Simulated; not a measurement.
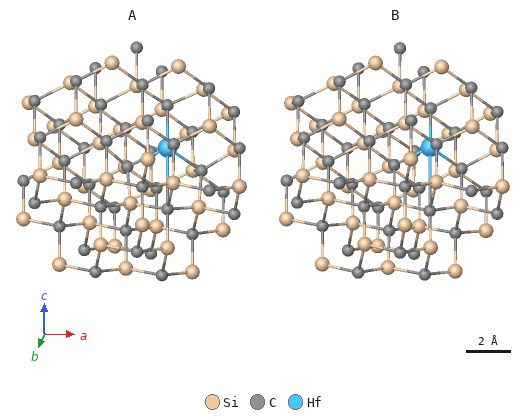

Two geometries of a defect cell of composition Si127C128Hf (cell charge +1), drawn at one scale. One is the start of a relaxation, the other its converged end. A ball-and-stick model of the atoms within 5.8 Å of the atom that moves most (axes of the cell of the calculation (origin shifted)), seen from a free direction.

All numbers below come from DFT, PBEsol, PAW, plane waves. (plane-wave cutoff 420 eV; k-point mesh 1 × 1 × 1; mesh shifted by (0.25, 0.25, 0.25); collinear spin; atoms relaxed in a fixed cell; force threshold 0.03 eV/Å; at most 80 steps)

Question: Which of the two is the end point?

Answer: Structure A is the relaxed one. The largest moves, 0.21 Å, are those of C atoms. Largest moves by element: C 0.21 Å, Si 0.10 Å, Hf 0.04 Å. The cell doesn't change. Among the contacts that change: C–Hf 1.879 → 2.090 Å, C–Hf 1.898 → 2.088 Å, C–Hf 1.923 → 2.111 Å, C–Hf 1.925 → 2.091 Å. Bond angles that change, for instance: Si–C–Si 105.0° → 111.9°, Si–C–Si 108.1° → 114.5°, Si–C–Hf 108.8° → 102.5°. After 4 geometry steps the energy has fallen by 5.954 eV per cell of the calculation. Largest force component: 5.4 eV/Å at the start, 0.016 eV/Å at the end. The program noted that the starting moments weren't kept.

Limits of the set-up: the cell is charged, on a uniform background, and energies carry no finite-size correction.

The PBEsol relaxation behind this (256 atoms in its input) took 19 s (wall time) on one NVIDIA GB200 GPU, with 8 threads of Arm Neoverse V2. Command: `dft run in.yaml --threads 8 --pin off --max-ram 118750MiB --runs-dir r --events-out ev --progress --plain --backend cuda --devices 0, --max-vram 170GiB`. The host was shared with other jobs. The program was a development build.
